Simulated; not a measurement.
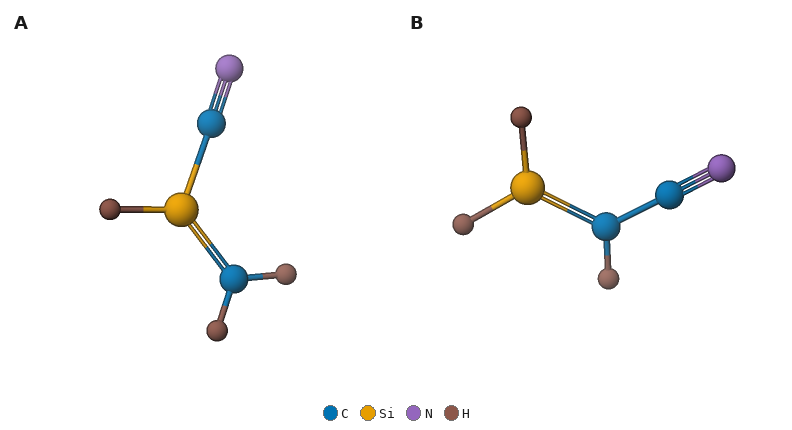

2 stationary structures of one formula. Geometries: PBE0-D4/def2-TZVP. Electronic energies: RHF-CCSD(T) (frozen core)/def2-TZVPP, without zero-point energy. No frequency run is at hand to confirm each as a minimum.

**How are they related?**

They are constitutional isomers of C2H3NSi: A `C=[SiH]C#N`, B `N#CC=[SiH2]`.

**Which structure is the most stable?**

A is lowest (Cs); B lies 0.241 eV above it (Cs).

Give E(B) − E(A) in eV at these levels too: RHF-CCSD(T) (frozen core)/def2-TZVPP; PBE-D4/def2-TZVPP; PBE0-D4/def2-TZVPP; PBE0-D4/def2-TZVP; B3LYP-D4/def2-TZVPP; ωB97M-V/def2-TZVPP; r2SCAN-D4/def2-TZVPP.

| level | E(B) − E(A) (eV) |
| --- | --- |
| RHF-CCSD(T) (frozen core)/def2-TZVPP | +0.241 |
| PBE-D4/def2-TZVPP | +0.105 |
| PBE0-D4/def2-TZVPP | +0.103 |
| PBE0-D4/def2-TZVP | +0.097 |
| B3LYP-D4/def2-TZVPP | +0.143 |
| ωB97M-V/def2-TZVPP | +0.205 |
| r2SCAN-D4/def2-TZVPP | +0.144 |

Cost: 14 timed runs behind this (inputs of 7 atoms) needed 0.95 to 40 s of wall time each (median 3.1 s), on 2 threads of Arm Neoverse V1 or Intel Xeon 6975P-C. The hosts were shared, and the program was a development build.
